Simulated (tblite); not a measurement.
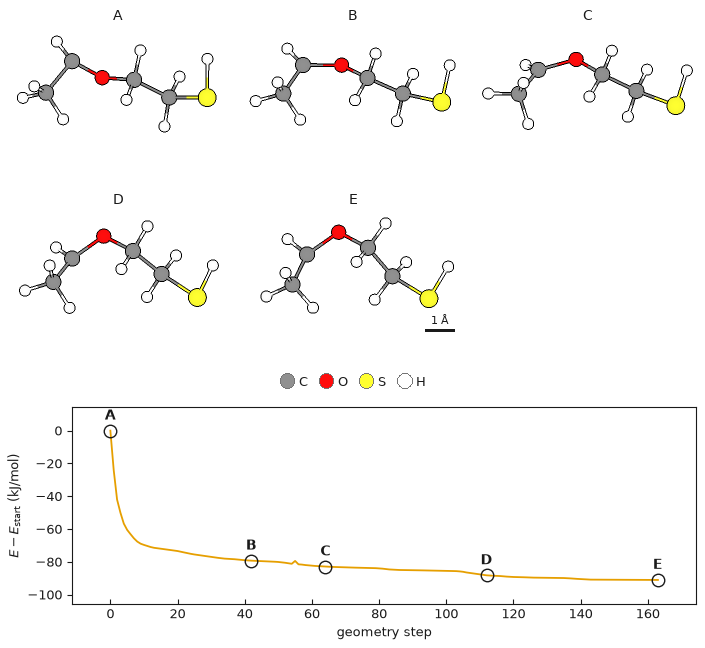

Frames of a relaxation of C4H9OS (multiplicity 2), marked on the history of the run. The picture is a ball-and-stick view, seen face on.

Theory: GFN2-xTB geometry optimisation, gas phase (tblite). 

Q: Describe the path.

A: The energy falls by 91.0 kJ/mol in 163 geometry steps. The atom that moves furthest after the best rigid fit is the O atom (1.09 Å). By element the largest moves are O 1.09 Å, H 0.96 Å, S 0.76 Å, C 0.68 Å. Near-neighbour distances that change, for instance: H–S 1.431 → 1.331 Å, C–H 1.115 → 1.075 Å, C–H 1.121 → 1.099 Å, C–S 1.840 → 1.821 Å. Bond angles that change, for instance: C–C–O 108.2° → 123.6°, C–O–C 108.0° → 118.5°, C–C–H 110.8° → 120.3°. Among other motions, groups turn about C–O by about 105°. Cost: 0.66 s on 1 thread of Arm Neoverse V2, on a shared host. From step 0 to 42: an H atom moves most (0.51 Å), energy −79.3 kJ/mol. From step 42 to 64: an H atom moves most (0.67 Å), energy −3.56 kJ/mol. From step 64 to 112: an H atom moves most (0.55 Å), energy −5.37 kJ/mol. From step 112 to 163: an H atom moves most (0.38 Å), energy −2.82 kJ/mol.

| step | E − E(0), kJ/mol |
| --- | --- |
| 0 | 0.00 |
| 1 | -24.12 |
| 2 | -42.03 |
| 3 | -50.05 |
| 4 | -56.67 |
| 5 | -60.50 |
| 6 | -63.11 |
| 7 | -65.62 |
| 8 | -67.62 |
| 9 | -68.92 |
| 10 | -69.67 |
| 18 | -72.82 |
| 26 | -75.77 |
| 34 | -78.03 |
| 42 | -79.28 |
| 50 | -80.07 |
| 58 | -81.94 |
| 66 | -83.08 |
| 74 | -83.58 |
| 82 | -84.40 |
| 91 | -85.13 |
| 99 | -85.38 |
| 107 | -86.75 |
| 115 | -88.54 |
| 123 | -89.39 |
| 131 | -89.70 |
| 139 | -90.38 |
| 147 | -90.93 |
| 155 | -90.99 |
| 163 | -91.03 |
